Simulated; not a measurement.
# The potential across P/Ni(100)

A slab of P/Ni(100) between vacuum on both sides (PBE, 6 × 6 k-points in the plane). The curve is the electrostatic potential energy of an electron, averaged over planes parallel to the surface; zero is the Fermi level.

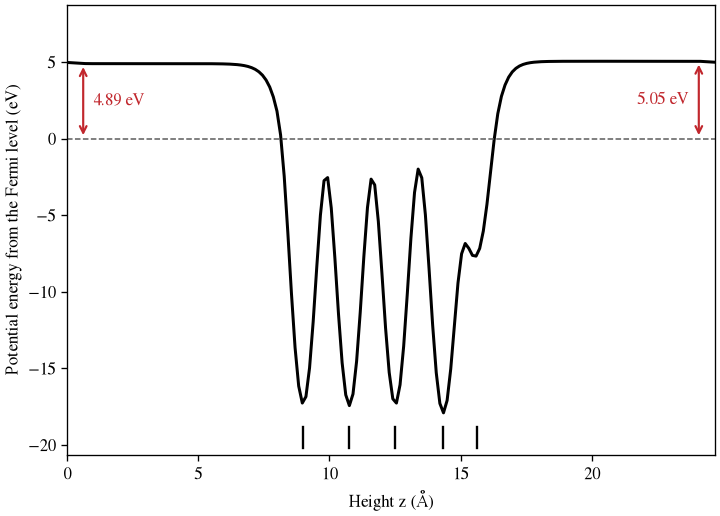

Away from the slab the potential is flat, and its height above the Fermi level is the work function: 5.05 eV on the upper face and 4.89 eV on the lower one. The difference of 0.16 eV is the step that the slab's dipole makes between its two sides. The ticks at the foot mark the five atomic layers, the adsorbate among them, 6.6 Å from the first to the last. There is one P atom to 12.4 Å² of surface. P sits on the upper face alone, in hollows; whether it would rather sit elsewhere isn't told here. The lower face is bare. Near the atoms the curve depends on how their cores are smoothed; only its flat parts count here. With so few layers the work function can still change by about a tenth of an eV as the slab grows.

Values given without a source come from calculations.

The run (relaxation of atoms and DOS, PBE, spin-polarised, Ni8P, 18 atoms, k-mesh 6×6×1, cutoff 420 eV) took 9.5 min on 4 threads of Arm Neoverse V2, shared host.
